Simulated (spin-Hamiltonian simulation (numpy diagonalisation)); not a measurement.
# Magnetic moment of Mn²⁺ against temperature and field

Computed from a spin Hamiltonian for Mn²⁺ in a powder, as isolated centres without exchange between them. Spin S = 5/2; g = 2.0062; no zero-field splitting. χ is taken as moment over field at 1 T.

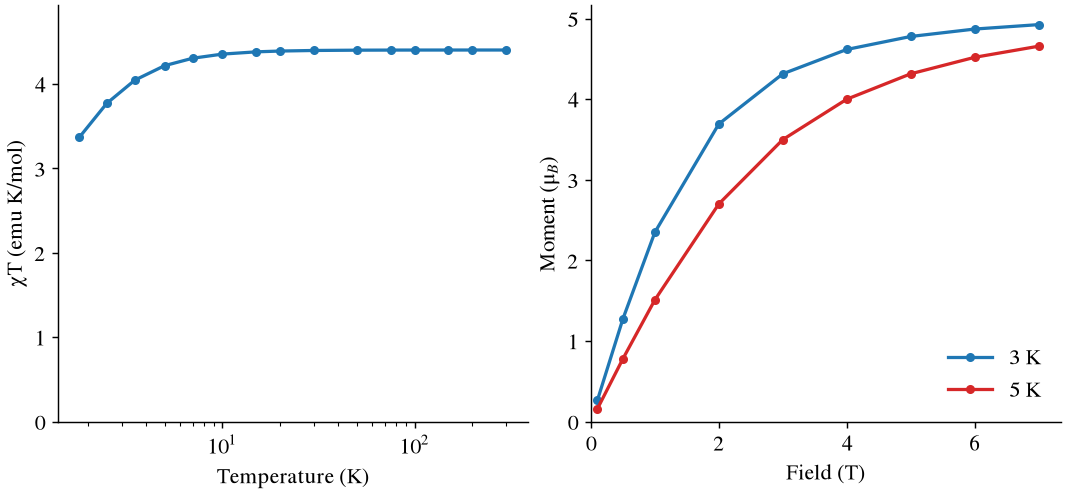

At 300 K χT is 4.404 emu K/mol, an effective moment of 5.93 μ_B. Free spins with S = 5/2 and these g values give the same: N_A μ_B² g² S(S + 1)/3k_B = 4.404. On cooling to 1.8 K it falls by 24 %. The field of 1 T used here begins to saturate the spins at such temperatures, which accounts for it. At 3 K and 7 T the moment is 4.93 μ_B, close to the saturation value g S = 5.02 μ_B.
